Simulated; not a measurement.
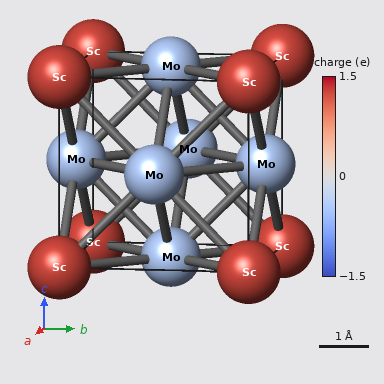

Ball-and-stick representation of a periodic structure, projected slightly off an axis. One simulation cell is framed, with atoms on its boundary repeated. The atoms of this ScMo$_{3}$ cell are coloured by their Bader charge.

Computational set-up: unnamed code, DFT, PAW plane waves, PBE, E_cut = 420 eV, the zone sampled with 9×9×9 points, cold smearing of 0.23 eV, no spin polarisation. The pressure of the cell is 16 GPa.

**Interpret the colouring.**

Most positive: Sc; most negative: Mo. Charges: about Sc +1.3 e; Mo -0.4 e.

About the cell: it is a generated cell, made by putting these elements into a known structure type (the compound may or may not exist in this form), and it is unrelaxed. The program was used for an electronic-structure calculation on it.

At this level of theory the cell isn't at rest (compressed, at 16 GPa), so its distances can differ from those at equilibrium, the more so the softer the solid.

Cost: the run behind this (4 atoms in its input) needed 14 s on one thread (processor not recorded). The program was a development build.
